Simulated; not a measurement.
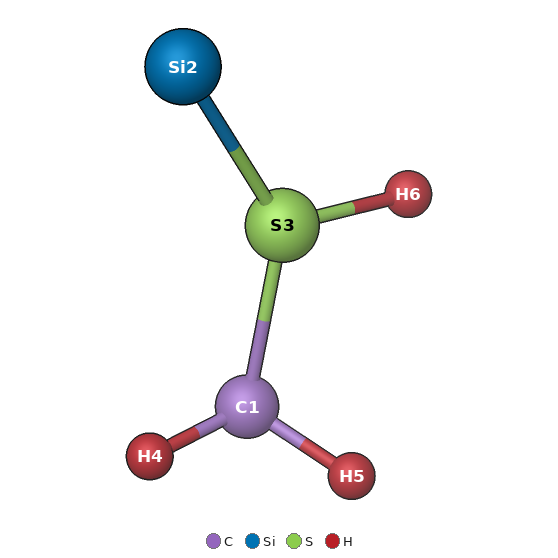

Atoms carry their numbers in the input. The species has charge −1 and is a spin singlet. The geometry was computed by an optimisation with PBE0-D4/def2-TZVPD. No frequency run is at hand to confirm it as a minimum.

Estimate the angles S3–C1–H4, S3–C1–H5, H4–C1–H5, C1–S3–Si2, C1–S3–H6, Si2–S3–H6.

```tsv
angle	degrees
S3–C1–H4	108.2
S3–C1–H5	108.7
H4–C1–H5	112.4
C1–S3–Si2	140.2
C1–S3–H6	95.9
Si2–S3–H6	123.3
```

The PBE0-D4/def2-TZVPD run behind this (6 atoms in its input) took 27 s (wall time) on 2 threads of Arm Neoverse V2. The host was shared, and the program was a development build.
